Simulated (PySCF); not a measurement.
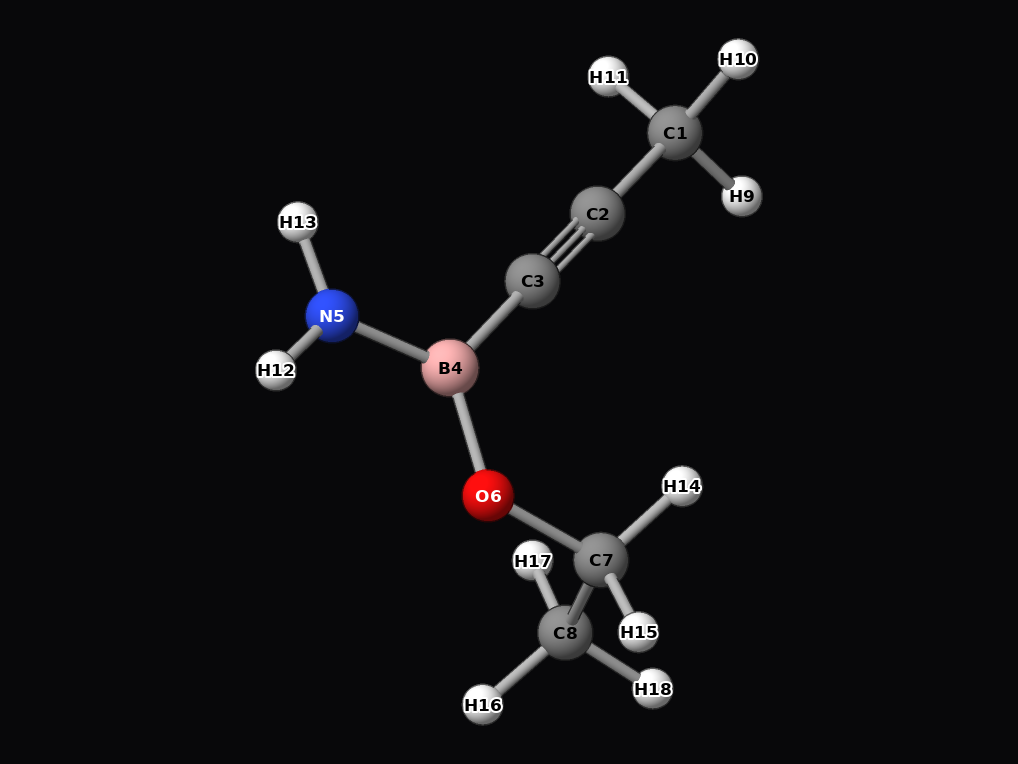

The questions are on isotropic NMR shieldings of the C atoms. Computed geometry: PBE0-D3(BJ)/def2-SVP optimisation. No frequency run is at hand to confirm it as a minimum. Level of theory: GIAO PBE0/pcSseg-1 NMR shielding, non-relativistic, IEF-PCM acetone (PySCF 2.14.0).

Question: Which C atom is the most shielded (lowest chemical shift)?

Answer: C1 (179.9 ppm).

Question: Which C atom is the least shielded (highest chemical shift)?

Answer: C2 (75.0 ppm).

Question: How wide is the range of C shifts?

Answer: 104.9 ppm.

List the isotropic NMR shieldings of the C atoms.

| atom | σ (ppm) |
| --- | --- |
| C1 | 179.9 |
| C2 | 75.0 |
| C3 | 101.2 |
| C7 | 120.9 |
| C8 | 165.0 |

The PBE0/pcSseg-1 NMR shielding run behind this (18 atoms in its input) took 34 s of wall time on one thread of Intel Xeon Platinum 8488C, with a peak memory of 0.97 GiB. The host was shared with other jobs.
